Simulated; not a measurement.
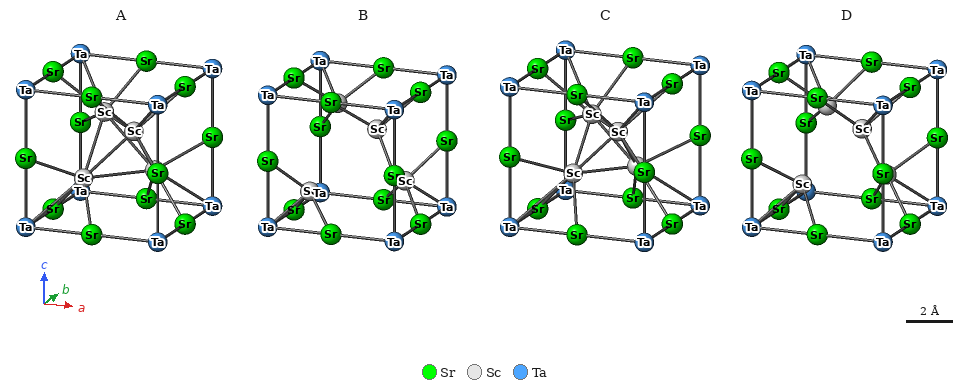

4 geometries from one relaxation of crystalline Sr₃Sc₄Ta (built on the VCu3S4 type) (coarse preliminary run), in shuffled order. A ball-and-stick model of the cell of the calculation, seen slightly off an axis.

Case: VCu3S4 type (P-43m, No. 215).

Method: DFT PBE, scalar-relativistic, plane waves, PAW. Set-up: plane-wave cutoff 420 eV; k-point mesh 4 × 4 × 4; occupations gaussian; smearing width 0.1 eV; no spin polarisation; cell and atoms relaxed; force threshold 0.04 eV/Å; at most 70 steps.

Q: Put them in the order of the run, from the start to the converged end.

A: B, D, A, C. They are steps 0, 2, 4, 8, at +1411 meV per atom, +533 meV per atom, +106 meV per atom relative to the last. Over 7 accepted moves (8 points after the start) the energy falls by 1411 meV per atom. Largest force component: 2.5 eV/Å at the start, 0.018 eV/Å at the end. The pressure goes from 15.98 to −0.05 GPa. The SCF was repeated once at an unchanged geometry on a basis and grid sized afresh for the cell, which shifted the energy by 0.5 meV per atom at most. The largest moves relative to the cell, 1.09 Å, are those of Sc atoms. Sr and Ta stay in place. The drawn cell changes as follows: a = b = c 6.039 → 6.421 Å (+6.3 %); the volume changes by +20.2 %. Some distances before and after: Sc–Sc 4.527 → 3.037 Å, Sc–Ta 2.458 → 3.701 Å, Sc–Sr 2.567 → 3.207 Å, Sr–Ta 3.020 → 3.210 Å. New near contacts form, among them: Sc–Sc (4.53 → 3.04 Å). Bond angles that change, for instance: Sc–Sr–Sc 102.9° → 140.9°, Sr–Sc–Sr 112.6° → 90.1°, Sc–Sr–Ta 128.6° → 109.6°. The space group stays P-43m (No. 215). Cost: 2.5 min on 1 thread of Arm Neoverse V1, on a shared host, peak memory 0.48 GiB.
